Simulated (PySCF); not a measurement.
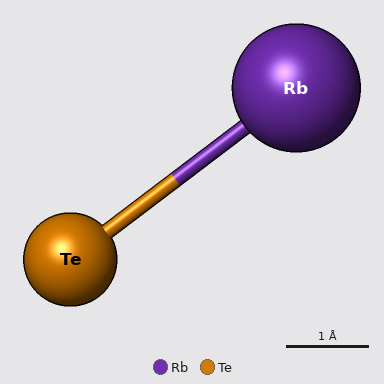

A diatomic species, drawn at its SCS-MP2/STO-3G (UHF) bond length. State: charge +1, triplet. Singly occupied orbitals: π↑↑. Program: PySCF 2.14.0; non-relativistic.

Give the equilibrium distance and the harmonic wavenumber with BP86/STO-3G (UKS); CCSD(T)/STO-3G (UHF); CCSD/STO-3G (UHF); HF/STO-3G (UHF); HSE06/STO-3G (UKS); MP2/STO-3G (UHF); PBE0/STO-3G (UKS); SCS-MP2/STO-3G (UHF); TPSS/STO-3G (UKS).

The species is RbTe(+).

| level | r_e (Å) | ω_e (cm⁻¹) |
| --- | --- | --- |
| BP86/STO-3G (UKS) | 3.485 | 127 |
| CCSD(T)/STO-3G (UHF) | 3.506 | 129 |
| CCSD/STO-3G (UHF) | 3.506 | 129 |
| HF/STO-3G (UHF) | 3.522 | 125 |
| HSE06/STO-3G (UKS) | 3.473 | 128 |
| MP2/STO-3G (UHF) | 3.510 | 128 |
| PBE0/STO-3G (UKS) | 3.474 | 128 |
| SCS-MP2/STO-3G (UHF) | 3.510 | 128 |
| TPSS/STO-3G (UKS) | 3.489 | 127 |

The run warned: fragment energies failed.
